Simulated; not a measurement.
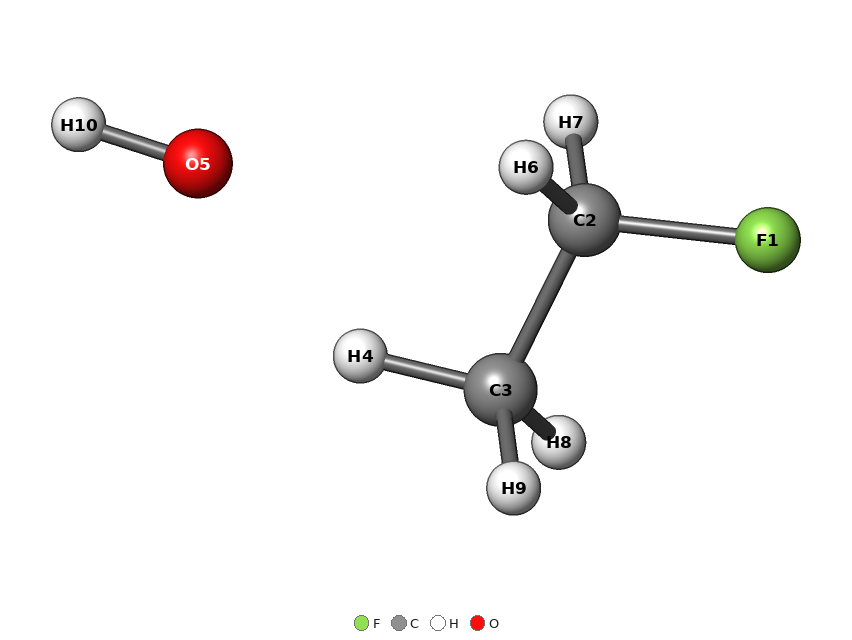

The species has charge −1 and is a spin singlet. Harmonic vibrations computed with RKS PBE0-D4/def2-TZVPD at a stationary point of the same level.

**How many imaginary frequencies does it have?**

A minimum: no imaginary frequency, and the lowest mode lies at 57 cm⁻¹.

**List the wavenumbers.**

24 modes: 57, 64, 128, 210, 221, 341, 410, 813, 877, 1036, 1120, 1160, 1282, 1359, 1387, 1476, 1491, 1495, 2861, 3054, 3084, 3094, 3149, 3839 cm⁻¹.

Time and hardware: the PBE0-D4/def2-TZVPD vibrational analysis behind this (10 atoms in its input) took 2.6 min of wall time on 4 threads of Arm Neoverse N1. The host was shared, and the program was a development build.
